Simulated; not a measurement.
# Work function of Zn(0001) under F

PBEsol in the unnamed code; the work function is that of the covered face.

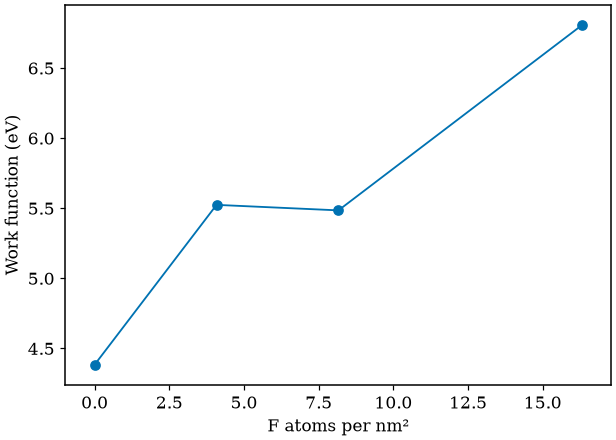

The clean face has 4.38 eV. With F the work function rises to 6.81 eV at 16.3 per nm², the densest layer that was run. F was placed at bridge sites in every run. Whether layers this dense form on the real surface, or with other sites, isn't tested.

Unless a measurement is named, the values are calculated.

Wall times in the study that this comes from, which may hold more runs than are used here (unnamed code, PBEsol, cutoff 420 eV), all on 4 threads of Arm Neoverse V1, shared host:

| run | formula | atoms | k-mesh | wall time |
| --- | --- | --- | --- | --- |
| relaxation of atoms | Zn | 4 | 13×13×1 | 12 s |
| relaxation of atoms and DOS | Zn16F | 17 | 7×7×1 | 5.6 min |
| relaxation of atoms and DOS | Zn8F | 18 | 7×7×1 | 15 min |
| relaxation of atoms | Zn4F | 5 | 13×13×1 | 74 s |
